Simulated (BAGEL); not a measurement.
# ZnH2 (SMILES [ZnH2]) at 5 levels

We compute a comparison of 5 runs (HF/STO-3G, B3LYP/6-31G*, B3LYP/def2-TZVPPD, PBE0/def2-TZVPPD, RI-MP2/def2-TZVPPD) of ZnH2. 

The calculation is run with BAGEL 1.2.2.

7 further runs of the same task are left out: 3 that didn't finish, 4 set aside as unsound or not needed.

**1. Starting point**

The species is ZnH2 (3 atoms), meant as a singlet with charge 0. As SMILES, `[ZnH2]`. The coordinates come from a PBE0-D4/def2-TZVP relaxation.

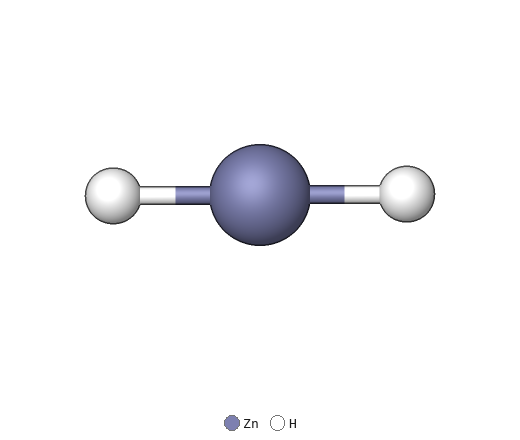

The structure, seen from a chosen angle (zinc blue, hydrogen white).

**2. The energy at HF/STO-3G (density fitting with qzvpp-jkfit) (run 1)**

The input, input.json:

```json
{ "bagel" : [

{
  "title" : "molecule",
  "basis" : "sto-3g",
  "df_basis" : "qzvpp-jkfit",
  "angstrom" : true,
  "geometry" : [
    { "atom" : "Zn", "xyz" : [      -0.003700,      -0.021600,      -0.004400 ] },
    { "atom" : "H", "xyz" : [       0.590600,       1.324200,       0.465500 ] },
    { "atom" : "H", "xyz" : [      -0.597900,      -1.367400,      -0.474400 ] }
  ]
},

{
  "title" : "hf"
},

{
  "title" : "print",
  "file" : "orbitals.molden",
  "orbitals" : true
}

]}
```

Command:

```bash
$ BAGEL_NUM_THREADS=1 BAGEL input.json > input.out
```

Output:

```text
* using 1 threads per process

  ===============================================================
  ===============================================================

  *** Geometry ***

  { "atom" : "Zn", "xyz" : [     -0.006992,     -0.040818,     -0.008315 ] },
  { "atom" : "H", "xyz" : [      1.116072,      2.502375,      0.879668 ] },
  { "atom" : "H", "xyz" : [     -1.129867,     -2.584012,     -0.896486 ] },

  Number of auxiliary basis functions:      300

  Since a DF basis is specified, we compute 2- and 3-index integrals:
    o Being stored without compression. Storage requirement is 0.001 GB

  Number of basis functions:       20
  Number of electrons      :       32

    * METHOD: MOLECULE                             0.04

  *** RHF ***

  === Nuclear Repulsion ===
    20.7299097305

      * DIIS with orbital gradients will be used.

  === RHF iteration (sto-3g) ===
      0      -1751.97309783          0.11628700           0.00
      1      -1757.01949494          0.07692139           0.00
      2      -1757.70025863          0.04912175           0.00
      3      -1757.93335287          0.03619000           0.00
      4      -1758.09746818          0.02693024           0.00
      5      -1758.22295233          0.01379262           0.00
      6      -1758.24398620          0.00442819           0.00
      7      -1758.24573304          0.00040365           0.00
      8      -1758.24574818          0.00006306           0.00
      9      -1758.24574854          0.00000323           0.00
     10      -1758.24574854          0.00000288           0.00
     11      -1758.24574854          0.00000278           0.00
     12      -1758.24574852          0.00000204           0.00
     13      -1758.24574850          0.00000016           0.00
     14      -1758.24574850          0.00000001           0.00
    * SCF iteration converged.

    * Permanent dipole moment:
           (    0.001018,    -0.000066,    -0.001070) a.u.

    * METHOD: HF                                   0.12

    * METHOD: PRINT                                0.00

  ===============================================================
```

Run time: 0.32 s. Hardware: 1 thread of Arm Neoverse V2, shared host; peak memory 0.082 GiB.

**3. A single-point energy at B3LYP/6-31G(d) (density fitting with qzvpp-jkfit, spherical functions) (run 2)**

The input, dft.json:

```json
{ "bagel" : [

{
  "title" : "molecule",
  "basis" : "6-31gs.json",
  "df_basis" : "qzvpp-jkfit",
  "angstrom" : true,
  "geometry" : [
    { "atom" : "Zn", "xyz" : [      -0.003700,      -0.021600,      -0.004400 ] },
    { "atom" : "H", "xyz" : [       0.590600,       1.324200,       0.465500 ] },
    { "atom" : "H", "xyz" : [      -0.597900,      -1.367400,      -0.474400 ] }
  ]
},

{
  "title" : "ks",
  "xc_func" : "b3lyp"
},

{
  "title" : "print",
  "file" : "orbitals.molden",
  "orbitals" : true
}

]}
```

The basis set 6-31G* is read from a file made from the Basis Set Exchange's data (not shown).

Command:

```bash
$ BAGEL_NUM_THREADS=1 BAGEL dft.json > dft.out
```

Output:

```text
* using 1 threads per process

  ===============================================================
  ===============================================================

  *** Geometry ***

  { "atom" : "Zn", "xyz" : [     -0.006992,     -0.040818,     -0.008315 ] },
  { "atom" : "H", "xyz" : [      1.116072,      2.502375,      0.879668 ] },
  { "atom" : "H", "xyz" : [     -1.129867,     -2.584012,     -0.896486 ] },

  Number of auxiliary basis functions:      300

  Since a DF basis is specified, we compute 2- and 3-index integrals:
    o Being stored without compression. Storage requirement is 0.003 GB

  Number of basis functions:       38
  Number of electrons      :       32

    * METHOD: MOLECULE                             0.06

  *** Kohn-Sham DFT ***

    * Removing 2960 points whose weight is below 1.00e-10
    * Grid points: 41758

  === Nuclear Repulsion ===
    20.7299097305

       - DIIS with orbital gradients will be used.

  === KS iteration (b3lyp / 6-31gs.json) ===
      0      -1759.15216927          0.16546518           0.06
      1      -1713.49954007          0.52087188           0.05
      2      -1761.07255475          0.17753394           0.05
[... 12 lines of this table left out ...]
     15      -1780.26455780          0.00000001           0.05
    * SCF iteration converged.

    * Permanent dipole moment:
           (    0.000055,     0.000001,    -0.000053) a.u.

    * METHOD: KS                                   0.90

    * METHOD: PRINT                                0.00

  ===============================================================
```

Run time: 1.1 s. Hardware: 1 thread of Arm Neoverse V2, shared host; peak memory 0.12 GiB.

**4. The energy at B3LYP/def2-TZVPPD (density fitting with qzvpp-jkfit) (run 3)**

dft.json: that of step 3 with these lines changed.

```diff
@@ -4,3 +4,3 @@
   "title" : "molecule",
-  "basis" : "6-31gs.json",
+  "basis" : "def2-tzvppd.json",
   "df_basis" : "qzvpp-jkfit",
@@ -14,12 +14,5 @@
 
-{
-  "title" : "ks",
-  "xc_func" : "b3lyp"
-},
+{ "title" : "ks", "xc_func" : "b3lyp" },
 
-{
-  "title" : "print",
-  "file" : "orbitals.molden",
-  "orbitals" : true
-}
+{ "title" : "print", "file" : "orbitals.molden", "orbitals" : true }
```

The basis set def2-TZVPPD is read from a file made from the Basis Set Exchange's data (not shown).

Command:

```bash
$ BAGEL_NUM_THREADS=1 BAGEL dft.json > dft.out
```

Output:

```text
* using 1 threads per process

  ===============================================================
  ===============================================================

  *** Geometry ***

  { "atom" : "Zn", "xyz" : [     -0.006992,     -0.040818,     -0.008315 ] },
  { "atom" : "H", "xyz" : [      1.116072,      2.502375,      0.879668 ] },
  { "atom" : "H", "xyz" : [     -1.129867,     -2.584012,     -0.896486 ] },

  Number of auxiliary basis functions:      300

  Since a DF basis is specified, we compute 2- and 3-index integrals:
    o Being stored without compression. Storage requirement is 0.024 GB

  Number of basis functions:      101
  Number of electrons      :       32

    * METHOD: MOLECULE                             0.10

  *** Kohn-Sham DFT ***

    * Removing 2960 points whose weight is below 1.00e-10
    * Grid points: 41758

  === Nuclear Repulsion ===
    20.7299097305

       - DIIS with orbital gradients will be used.

  === KS iteration (b3lyp / def2-tzvppd.json) ===
      0      -1667.88373452          0.31822088           0.13
      1      -1597.95572694          0.25906442           0.13
      2      -1738.41596621          0.18124613           0.13
[... 11 lines of this table left out ...]
     14      -1780.62125274          0.00000000           0.13
    * SCF iteration converged.

    * Permanent dipole moment:
           (    0.000054,     0.000002,    -0.000053) a.u.

    * METHOD: KS                                   2.03

    * METHOD: PRINT                                0.02

  ===============================================================
```

Run time: 2.3 s. Hardware: 1 thread of Arm Neoverse V2, shared host; peak memory 0.23 GiB.

Run 4 isn't shown in full; the table further down has it.

**5. The energy at RI-MP2/def2-TZVPPD (density fitting with qzvpp-jkfit) (run 5)**

The input, input.json:

```json
{ "bagel": [

{
  "title": "molecule",
  "basis": "def2-tzvppd.json",
  "df_basis": "qzvpp-jkfit",
  "angstrom": true,
  "geometry": [
    { "atom": "Zn", "xyz": [   -0.003700,   -0.021600,   -0.004400 ] },
    { "atom": "H", "xyz": [    0.590600,    1.324200,    0.465500 ] },
    { "atom": "H", "xyz": [   -0.597900,   -1.367400,   -0.474400 ] }
  ]
},
{ "title": "hf", "charge": 0 },
{ "title": "mp2", "charge": 0, "ncore": 5 }

]}
```

The basis set def2-TZVPPD is read from a file made from the Basis Set Exchange's data (not shown).

Command:

```bash
$ BAGEL_NUM_THREADS=1 BAGEL input.json > input.out
```

Output:

```text
* using 1 threads per process

  ===============================================================
  ===============================================================

  *** Geometry ***

  { "atom" : "Zn", "xyz" : [     -0.006992,     -0.040818,     -0.008315 ] },
  { "atom" : "H", "xyz" : [      1.116072,      2.502375,      0.879668 ] },
  { "atom" : "H", "xyz" : [     -1.129867,     -2.584012,     -0.896486 ] },

  Number of auxiliary basis functions:      300

[... 21 lines left out ...]
    * SCF iteration converged.
[... 1 line left out ...]
    * Permanent dipole moment:
[... 2 lines left out ...]
    * METHOD: HF                                   0.48

  *** RHF ***

  === Nuclear Repulsion ===
    20.7299097305

      * DIIS with orbital gradients will be used.

  === RHF iteration (def2-tzvppd.json) ===
      0      -1778.93023501          0.00000000           0.03
    * SCF iteration converged.

    * Permanent dipole moment:
           (    0.000074,     0.000001,    -0.000074) a.u.

  === DF-MP2 calculation ===

    * freezing 5 orbitals
    * 3-index integral transformation done
    * assembly done

      MP2 correlation energy:   -0.8585111383      0.03

      MP2 total energy:       -1779.7887461484

    * METHOD: MP2                                  0.09

  ===============================================================
```

It took 0.84 s on 1 thread of Arm Neoverse V2, shared host; peak memory 0.086 GiB.

**6. Overview of the runs**

| run | level | frozen core orbitals | energy (Eh) | dipole moment (D) | HOMO energy (eV) | LUMO energy (eV) | wall time |
| --- | --- | --- | --- | --- | --- | --- | --- |
| 1 | HF/STO-3G (density fitting with qzvpp-jkfit) | – | -1758.245748 | 0.00 | -1.83 | 5.92 | 0.32 s |
| 2 | B3LYP/6-31G* (density fitting with qzvpp-jkfit, spherical functions) | – | -1780.264558 | 0.00 | -7.73 | -0.83 | 1.1 s |
| 3 | B3LYP/def2-TZVPPD (density fitting with qzvpp-jkfit) | – | -1780.621253 | 0.00 | -7.86 | -1.03 | 2.3 s |
| 4 | PBE0/def2-TZVPPD (density fitting with qzvpp-jkfit) | – | -1780.309455 | 0.00 | -8.02 | -0.76 | 2.2 s |
| 5 | RI-MP2/def2-TZVPPD (density fitting with qzvpp-jkfit) | 5 | -1779.788746 | – | – | – | 0.84 s |

**7. Results**

| quantity | value |
| --- | --- |
| run 5: total energy | -1779.78875 Eh |
| run 5: correlation energy (5 core orbitals frozen) | -858.5 mEh |

Over runs 1, 2, 3, 4 the HOMO–LUMO gap runs from 6.83 eV (B3LYP/def2-TZVPPD) to 7.74 eV (HF/STO-3G). The two ends differ in method and basis. Totals of different functionals can't be ranked against each other. In run 1 the basis is minimal, so the values are rough. All runs together took 6.8 s, the longest 2.3 s.
